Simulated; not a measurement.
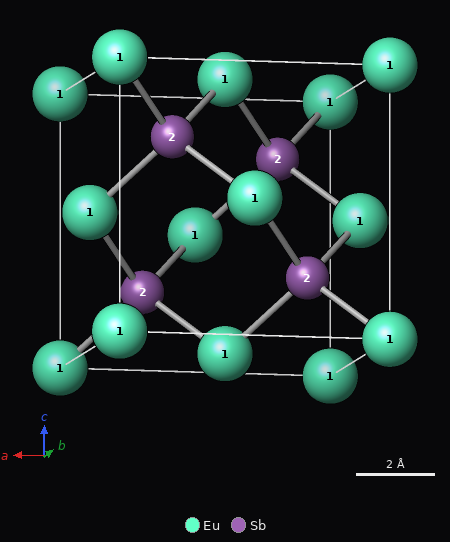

Fig. 1: The input geometry (ball-and-stick view of the cell 4 times as large as that of the calculation, set on its symmetry axes, seen at an oblique angle; atoms are numbered from 1 in the order of the input). An atom can appear more than once, as a periodic image.

## EuSb: single-point calculation (part 1 of 2)

- system: EuSb (F-43m, 2 atoms in the cell)
- method: DFT LDA+U, spin-orbit coupling, plane waves, PAW, Ueff = 4 eV on Eu f

The structure was built on a prototype by a generator; it need not be a known phase. It belongs to a series of runs on one base structure; here: spin-orbit coupling, moments along [0, 0, 1]. Figures and captions count atoms from 1; the log counts them from 0 in places.

**The program's output**
```
Warning: output.stress: scf.convergence.dr2_threshold = 1e-9 eV is looser than the 2e-10 eV advised for a printed stress (1e-10 eV for each atom of the cell: 2). What an SCF threshold leaves in a stress goes as its square root, and in the free energy as the threshold itself, and one threshold admits the most on a small cell: of the crystals measured, under no hybrid functional and no lock of the moments, on runs that ended without the residual-converged pass, on stresses that held no estimate of that error, the worst erred by over 100 MPa in a component at 1e-7 eV an atom and by under 5 at 1e-10. Set scf.convergence.dr2_threshold to 2e-10 eV or tighter. The threshold is an SCF's pass mark: one that does not reach it within its budget of iterations ends unconverged, or closes short of it on a stop that the run arms, and scf.convergence.dr2_threshold's page says what that costs each kind of run
Warning: checkpoint.read: spin treatment differs: saved collinear, current noncollinear; the saved charge density seeds this run and the saved magnetisation is carried along the axis that this deck's starting moments share; the saved density holds an absolute magnetisation of 7.3e0 μB; saved orbitals are not carried; the saved PAW projector densities are carried along that axis; the saved DFT+U occupations are carried along that axis
Eu: projections on atomic orbitals take those of the free atom [Kr 4d10] 4f7 5s2 5p6 5d0 6s2, of charge +0.00 (hamiltonian.pseudopotentials.projection_atoms); the dataset's partial waves leave at most 9.9e-4 of an orbital's norm unspanned inside its sphere
Sb: projections on atomic orbitals take those of the free atom [Kr] 4d10 5s2 5p3, of charge +0.00 (hamiltonian.pseudopotentials.projection_atoms); the dataset's partial waves leave at most 2.5e-7 of an orbital's norm unspanned inside its sphere
band count auto-derived: 46, from the close of a first SCF at 40 (N_el = 32.0; filled up to band 32; 40 by the electrons, moments and atoms)
Engine: dft, aarch64-unknown-linux-gnu
Pseudopotentials: kind: paw_fr
Pseudopotential: Eu, paw_fr, valence charge 17, recommended cutoff 420 eV (normal), Eu.paw#standard-fr
Pseudopotential: Sb, paw_fr, valence charge 15, recommended cutoff 420 eV (normal), Sb.paw#standard-fr
Functional definition: SPW92
  exchange = slater_x
  correlation = pw_c
Crystal: 2 atoms, lattice volume = 90.309 Å³
Basis set: ecut = 420 eV, 1807 PW (Γ)
Bands: 40, of which v1, the nominal top of the filled ones, is band 32 counted from 1 (31 counted from 0)
Symmetry: 4 space group operations + 4 with time reversal
Magnetic group: BNS 119.319 (UNI 979), of the structure as read, at distance tolerance 4.5e-5 Å
k-points: 87 of 512 (time reversal used)
Projection manifold: j_resolved (fully-relativistic pseudo-atomic orbitals)
Non-local potential: Eu, projectors of the file, l = 0: 3, l = 1: 4, l = 2: 4, l = 3: 6
Non-local potential: Sb, projectors of the file, l = 0: 2, l = 1: 4, l = 2: 4, l = 3: 4
PAW form: soft (Blöchl's): semilocal exchange-correlation on the pseudo side does not see the compensation charge
PAW frozen core: Eu, regenerated for the run's functional, and the local potential with it (the file was generated under x = pbe(κ = 0.804, μ = 0.2195149727645171), c = pbe(β = 0.06672455060314922))
PAW frozen core: Sb, regenerated for the run's functional, and the local potential with it (the file was generated under x = pbe(κ = 0.804, μ = 0.2195149727645171), c = pbe(β = 0.06672455060314922))
PAW one-centre angular grid: Eu, 590 points (default); XC on 64 Gauss nodes
PAW one-centre angular grid: Sb, 590 points (default); XC on 64 Gauss nodes
Initial density: read from a saved state, or passed on in memory by an earlier SCF of this step, an earlier step, the calling program or the single point that the run made first
Starting moments: Σ|m| = 7.55 μB on 1 of 2 sites; this step starts from the density that it was given
Initial wavefunctions: pseudopotential atomic-orbital guess
Functional: x = slater, c = lda
iter 1 solved again at ethr=3.18e-5 eV; its pass at ethr=3.10e-3 eV (dr2=1.02e-2 eV) is discarded
SCF iter   1: F=—  HF=-14912.731648 eV  |F-HF|=—  |Δ(HF+E_count)|=         —  Δρ=5.22e-3  dr2=1.18e-2  dr2_m=2.80e-3  ethr=3.18e-5  |M|=7.27e0 ∫|m|=7.27e0 μB  |m|>n=0.0e0 m-floor=0.0e0 τ_xc=0.0e0  β_m=0.30  ⟨swp⟩=3.6  Hψ=27647  notcnv=0
preconditioner: auto → Kerker (q_TF=auto, 2.295 Å⁻¹)  [metal: Δε(μ)=0.001 eV  Ē_g=7.498 eV  σ=0.050 eV  W_gap=0.02  n_scr=14 (ndim 8)  ℏωp=16.1 eV  f_vac=0.131  D(μ)=9.14/eV (n_scr^D=112)]
spin=Noncollinear: Kerker preconditioning applied to the charge; magnetization (m_x, m_y, m_z) channels mix plain (no charge-response kernel on spin).
SCF iter   2: F=—  HF=-14912.745420 eV  |F-HF|=—  |Δ(HF+E_count)|=   1.38e-2  Δρ=3.79e-3  dr2=6.89e-3  dr2_m=1.67e-3  ethr=3.18e-5  |M|=7.27e0 ∫|m|=7.27e0 μB  |m|>n=0.0e0 m-floor=0.0e0 τ_xc=9.5e-20  β_m=0.59  ⟨swp⟩=2.0  Hψ=4445  notcnv=0
SCF iter   3: F=—  HF=-14912.774382 eV  |F-HF|=—  |Δ(HF+E_count)|=   2.90e-2  Δρ=1.72e-3  dr2=1.08e-3  dr2_m=6.32e-4  ethr=2.15e-5  |M|=7.24e0 ∫|m|=7.24e0 μB  |m|>n=0.0e0 m-floor=0.0e0 τ_xc=3.5e-19  β_m=0.70  ⟨swp⟩=3.0  Hψ=8421  notcnv=0
SCF iter   4: F=—  HF=-14912.777980 eV  |F-HF|=—  |Δ(HF+E_count)|=   3.60e-3  Δρ=3.61e-3  dr2=1.03e-2  dr2_m=1.76e-3  ethr=3.36e-6  |M|=7.32e0 ∫|m|=7.32e0 μB  |m|>n=0.0e0 m-floor=0.0e0 τ_xc=3.8e-19  β_m=0.57  ⟨swp⟩=3.0  Hψ=8008  notcnv=0  recentre
SCF iter   5: F=—  HF=-14912.776961 eV  |F-HF|=—  |Δ(HF+E_count)|=   1.02e-3  Δρ=3.10e-4  dr2=7.53e-5  dr2_m=2.69e-5  ethr=3.36e-6  |M|=7.27e0 ∫|m|=7.27e0 μB  |m|>n=0.0e0 m-floor=0.0e0 τ_xc=3.5e-19  β_m=0.78  ⟨swp⟩=3.0  Hψ=6941  notcnv=0
SCF iter   6: F=—  HF=-14912.777328 eV  |F-HF|=—  |Δ(HF+E_count)|=   3.67e-4  Δρ=2.39e-4  dr2=5.99e-5  dr2_m=1.20e-5  ethr=2.35e-7  |M|=7.28e0 ∫|m|=7.28e0 μB  |m|>n=0.0e0 m-floor=0.0e0 τ_xc=3.5e-19  β_m=0.78  ⟨swp⟩=3.0  Hψ=7664  notcnv=0  defer=5
SCF iter   7: F=—  HF=-14912.777351 eV  |F-HF|=—  |Δ(HF+E_count)|=   2.23e-5  Δρ=2.04e-4  dr2=1.97e-5  dr2_m=9.61e-6  ethr=1.87e-7  |M|=7.28e0 ∫|m|=7.28e0 μB  |m|>n=0.0e0 m-floor=0.0e0 τ_xc=3.5e-19  β_m=0.89  ⟨swp⟩=3.1  Hψ=5555  notcnv=0  defer=5
SCF iter   8: F=—  HF=-14912.777363 eV  |F-HF|=—  |Δ(HF+E_count)|=   1.19e-5  Δρ=1.40e-4  dr2=1.04e-5  dr2_m=4.34e-6  ethr=6.14e-8  |M|=7.29e0 ∫|m|=7.29e0 μB  |m|>n=0.0e0 m-floor=0.0e0 τ_xc=3.5e-19  β_m=0.94  ⟨swp⟩=2.3  Hψ=5226  notcnv=0  defer=6
SCF iter   9: F=—  HF=-14912.777372 eV  |F-HF|=—  |Δ(HF+E_count)|=   9.27e-6  Δρ=1.95e-4  dr2=3.43e-5  dr2_m=7.99e-6  ethr=3.25e-8  |M|=7.30e0 ∫|m|=7.30e0 μB  |m|>n=0.0e0 m-floor=0.0e0 τ_xc=3.6e-19  β_m=0.97  ⟨swp⟩=2.0  Hψ=4609  notcnv=0  defer=6  recentre
SCF iter  10: F=—  HF=-14912.777374 eV  |F-HF|=—  |Δ(HF+E_count)|=   1.99e-6  Δρ=7.04e-5  dr2=2.41e-6  dr2_m=1.03e-6  ethr=3.25e-8  |M|=7.30e0 ∫|m|=7.30e0 μB  |m|>n=0.0e0 m-floor=0.0e0 τ_xc=3.6e-19  β_m=0.99  ⟨swp⟩=3.3  Hψ=6339  notcnv=0  defer=6
SCF iter  11: F=—  HF=-14912.777347 eV  |F-HF|=—  |Δ(HF+E_count)|=   2.66e-5  Δρ=1.36e-5  dr2=9.06e-8  dr2_m=3.99e-8  ethr=7.52e-9  |M|=7.31e0 ∫|m|=7.31e0 μB  |m|>n=0.0e0 m-floor=0.0e0 τ_xc=3.6e-19  β_m=0.99  ⟨swp⟩=3.0  Hψ=7279  notcnv=0  defer=6
SCF iter  12: F=—  HF=-14912.777348 eV  |F-HF|=—  |Δ(HF+E_count)|=   3.46e-7  Δρ=8.05e-6  dr2=6.32e-8  dr2_m=1.22e-8  ethr=2.83e-10  |M|=7.31e0 ∫|m|=7.31e0 μB  |m|>n=0.0e0 m-floor=0.0e0 τ_xc=3.7e-19  β_m=1.00  ⟨swp⟩=3.4  Hψ=7556  notcnv=0  defer=6
SCF iter  13: F=—  HF=-14912.777348 eV  |F-HF|=—  |Δ(HF+E_count)|=   2.77e-8  Δρ=5.77e-6  dr2=2.21e-8  dr2_m=7.06e-9  ethr=1.97e-10  |M|=7.31e0 ∫|m|=7.32e0 μB  |m|>n=0.0e0 m-floor=0.0e0 τ_xc=3.7e-19  β_m=1.00  ⟨swp⟩=2.0  Hψ=5801  notcnv=0  defer=6
SCF iter  14: F=—  HF=-14912.777348 eV  |F-HF|=—  |Δ(HF+E_count)|=   1.31e-8  Δρ=4.29e-6  dr2=1.53e-8  dr2_m=3.84e-9  ethr=6.90e-11  |M|=7.32e0 ∫|m|=7.32e0 μB  |m|>n=0.0e0 m-floor=0.0e0 τ_xc=3.7e-19  β_m=1.00  ⟨swp⟩=2.5  Hψ=6160  notcnv=0  defer=6
SCF iter  15: F=-14912.777348 eV  HF=-14912.777348 eV  |F-HF|=5.86e-10  |Δ(HF+E_count)|=   3.05e-9  Δρ=9.99e-7  dr2=8.05e-10  dr2_m=2.14e-10  ethr=3.13e-12  |M|=7.32e0 ∫|m|=7.32e0 μB  |m|>n=0.0e0 m-floor=0.0e0 τ_xc=3.7e-19  ⟨swp⟩=10.8  Hψ=23441  notcnv=0
SCF 1, on 40 bands, converged in 15 iterations: F = -14912.777348 eV; the run's SCF on all bands comes behind
  greatest PAW one-centre occupation: 0.997 electrons in one spin orbital (limit 2), on the Sb atom at site 1 (counted from 0), in its partial waves of l = 2
The result of the SCF on 40 bands, without a stress, told ahead of the SCF on all bands, whose result is the run's:
SCF converged after 15 iterations
Magnetization: |M| = 7.3156 μB,  M = (+0.0000, -0.0000, +7.3156) μB
Absolute magnetization: 7.3170 μB (∫|m|, with the PAW one-centre terms)
  site 0: m = (+0.0000, -0.0000, +6.8104) μB, |m| = 6.8104 μB  (R = 1.27 Å)
  site 1: m = (+0.0000, -0.0000, +0.1611) μB, |m| = 0.1611 μB  (R = 1.27 Å)
Free energy (F): -14912.777348 eV
Harris-Foulkes:  -14912.777348 eV  (|F-HF|=5.86e-10)
Internal energy: -14912.766916 eV  (E = F + TS)
E sigma→0 (E₀):  -14912.772132 eV
Entropy (-TS):   -0.010432 eV (-5.216 meV/atom)
Fermi energy:    5.283031 eV
--- Per-component energies (eV) ---
  E_band       = -313.528904
  E_kinetic    = 560.906368
  E_local      = -4492.254817  (includes V_loc(G=0)·N_el)
  E_nonlocal   = 851.526991
  E_hartree    = 1903.014476
  E_xc         = -312.229424
  E_vxc        = -298.066699  (∫ρ·V_xc dr)
  E_hubbard    = 0.215867  (on-site DFT+U / exact-exchange correction)
  E_vhub       = -13.383174  (the Hubbard potential's part of the band-sum identity)
  E_paw        = -10629.789030  (= ΣΔE_a)
  E_vpaw       = -728.285031  (= ΣTr[D̂ρ^β])
  E_aug_tail   = -0.000002  (compensation charges beyond the density's cutoff)
  E_ewald      = -2795.858647
  E_core_change = 1.701303  (= ΣΔE_core)
  E_smearing   = -0.010432  (= −TS)
  E_closure    = 0.000000  (closes the sum)
  Σ components = -14912.777348   (vs F -14912.777348, Δ=0.00e0)
--- Hubbard shell moments (per corrected site; Tr N, ν in electrons; μ in μ_B) ---
  shell 0: Tr N=6.9075  μ_S=(+0.0000, +0.0000, +6.8450)  μ_L=(+0.0000, +0.0000, -0.1150)  μ=(+0.0000, +0.0000, +6.7300)  ν=0.2080 along (+0.000, +0.000, +1.000)
--- Forces (eV/Å), atoms counted from 1 ---
  atom   1  Eu     0.00000000     0.00000000     0.00000000
  atom   2  Sb    -0.00000000     0.00000000     0.00000000
  max |Σ_I F_I| component: 8.33e-17 eV/Å
--- Band table (eV; the first three rows and the last of 87) ---
  k-point 0: bands = ["-34.7376", "-31.8055", "-22.7457", "-22.7412", "-22.7337", "-22.7259", "-21.5054", "-21.5033", "-21.4882", "-21.4845", "-21.4829", "-21.4687", "-15.8321", "-15.1268", "-12.4955", "-11.4351", "-10.8106", "-10.3606", "-3.0607", "-2.8087", "4.0942", "4.1170", "4.1813", "4.3251", "4.5568", "4.5826", "4.6884", "4.7201", "4.9501", "4.9736", "5.0482", "5.1318", "5.1392", "7.7185", "7.7782", "8.5617", "8.5704", "9.3053", "9.3101", "11.5278"]
  k-point 1: bands = ["-34.7374", "-31.8053", "-22.7456", "-22.7410", "-22.7335", "-22.7257", "-21.5050", "-21.5031", "-21.4881", "-21.4842", "-21.4827", "-21.4686", "-15.8350", "-15.1299", "-12.5011", "-11.4418", "-10.8183", "-10.3690", "-2.9931", "-2.7375", "4.0361", "4.1020", "4.1823", "4.3302", "4.5054", "4.5775", "4.6242", "4.7142", "4.8723", "4.9171", "5.0235", "5.0986", "5.1659", "8.1907", "8.2733", "8.4699", "8.4914", "9.1779", "9.1960", "11.1249"]
```

A run of the LDA+U single point with spin-orbit coupling behind this (2 atoms in its input) took 68 s (wall time) on 4 threads of Arm Neoverse V2, with a peak memory of 1.5 GiB. Command: `dft run input.yaml --threads 4 --pin off --max-ram 9216MiB --backend cpu --events-out ev --progress --plain --runs-dir out`. The host was shared, and the program was a development build.
